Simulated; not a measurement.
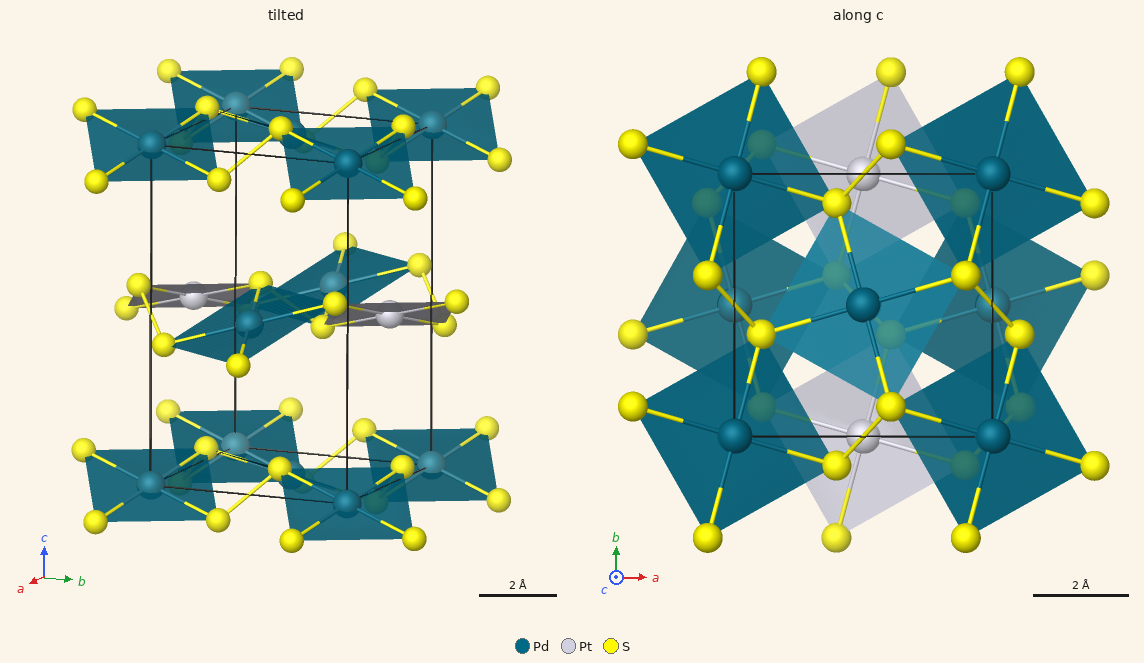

The structure above is drawn in polyhedral style and viewed slightly off an axis and along the c axis. The frame is the conventional unit cell; atoms at its boundary are shown with their periodic copies. Some neighbours outside the box are added.

Pd3PtS8, space group P-1 (No. 2), a = 5.486 Å, b = 5.577 Å, c = 9.040 Å, α = 90.42°, β = 90.38°, γ = 90.03°. It goes back to a structure type filled with these elements by a generator (whether the compound takes this form wasn't checked). Earlier steps of the study, as a rule a relaxation of our own, may have changed the cell and positions, so they can lie some per cent off the listed ones. A calculation with the program used it as input.

This one geometry was computed with an electronic-structure code (DFT, plane waves, PAW) at three levels of theory: LDA, PBE and r2SCAN.

**Which level gives the highest pressure at this volume, and what does that say about its equilibrium volume?**

Highest: PBE (0.0 GPa), which points to the largest equilibrium volume. Lowest, with the smallest volume: LDA (-5.5 GPa). Levels within 0.5 GPa of each other can't be told apart.

**How does the band gap change with the level of theory?**

LDA: a gap of 0.77 eV, indirect; PBE: a gap of 0.84 eV, indirect; r2SCAN: a gap of 1.00 eV, indirect.

**Collect the results in a table.**

| level | cutoff (eV) | k-mesh of the run's cell | gap (eV) | pressure (GPa) |
| --- | --- | --- | --- | --- |
| LDA | 420 | 6×6×4 | 0.77 | -5.5 |
| PBE | 420 | 6×6×4 | 0.84 | 0.0 |
| r2SCAN | 500 | 6×6×4 | 1.00 | -1.8 |

Gaps are taken on the k-mesh, the band path or extra points of each run.

Wall times with 12 atoms in the input: PBE single point, 3.6 min; LDA single point, 3.6 min; r2SCAN single point, 6.5 min. They ran on 4 threads of Intel Xeon at 2.5 GHz (Skylake/Cascade Lake). Launch command: `dft run input.yaml --threads 4 --pin off --max-ram 8192MiB --backend cpu --events-out ev --progress --plain --runs-dir out`. This isn't a like-for-like benchmark. The hosts were shared, so the times are rough. The program was a development build.
